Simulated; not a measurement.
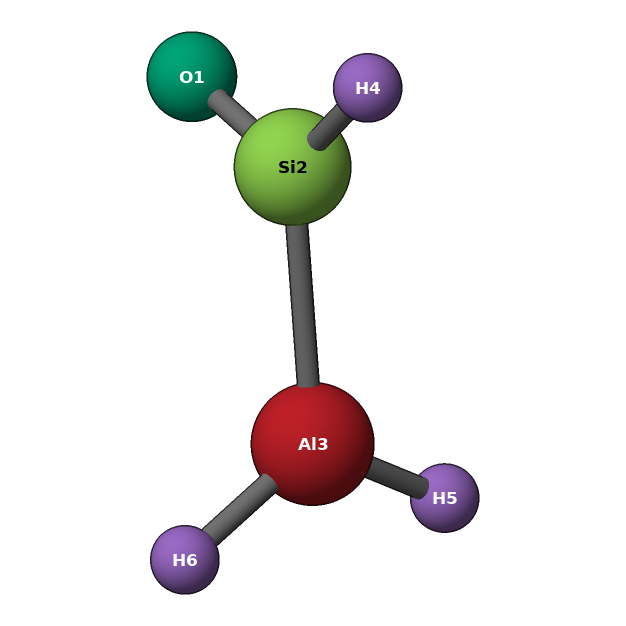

The questions are on Mulliken charges. Computed geometry: PBE0-D4/def2-TZVP optimisation. No frequency run is at hand to confirm it as a minimum. Method: RKS PBE0-D4/def2-TZVP.

List the Mulliken charges.

```csv
atom,value (e)
O1,−0.48
Si2,0.30
Al3,0.36
H4,−0.02
H5,−0.08
H6,−0.08
```

Mulliken values depend strongly on the basis set and can even reverse the polarity of a bond.

The PBE0-D4/def2-TZVP relaxation behind this (6 atoms in its input) took 55 s of wall time on 2 threads of Arm Neoverse V2. The host was shared, so the time is rough. The program was a development build.
